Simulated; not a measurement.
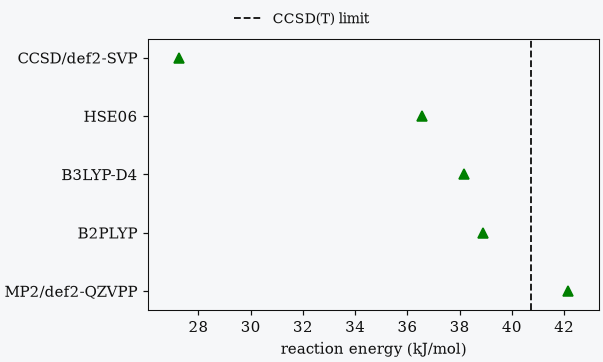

Electronic reaction energy of C₂H₈BNS (CN(C)BS) + CH₆OSi (CO[SiH3]) → CH₅BOS (COBS) + C₂H₉NSi (CN(C)[SiH3]) (SMILES in brackets) at several levels (functionals in def2-TZVPP unless a basis is named), isolated molecules at PBE0-D4 triple-zeta geometries, minima by their frequencies, no zero-point or thermal terms. The line is frozen-core CCSD(T) at the basis limit (MP2 extrapolated from triple and quadruple zeta, plus CCSD(T) less MP2 in a smaller set). B2PLYP holds a correlation term that converges slowly with the basis, so part of the distance to the limit is basis error. No dispersion term is added to HSE06 and B2PLYP. The distance of CCSD/def2-SVP and MP2/def2-QZVPP to the limit includes basis error.

Question: What do zero-point energy and temperature add?

Answer: Zero-point change −1.2 kJ/mol; at 298.15 K and 1 bar the CCSD(T) limit plus thermal terms gives an enthalpy of reaction of 39.3 and a free energy of 41.4 kJ/mol (harmonic PBE0-D4 modes, ideal gas).

Question: Give the values.

Answer:
| level | kJ/mol | less CCSD(T) limit |
| --- | --- | --- |
| CCSD/def2-SVP | 27.3 | −13.5 |
| HSE06 | 36.6 | −4.2 |
| B3LYP-D4 | 38.2 | −2.6 |
| B2PLYP | 38.9 | −1.8 |
| MP2/def2-QZVPP | 42.2 | 1.4 |
| CCSD(T) limit | 40.7 | 0.0 |

Known limits of this run: one conformer of each flexible molecule.
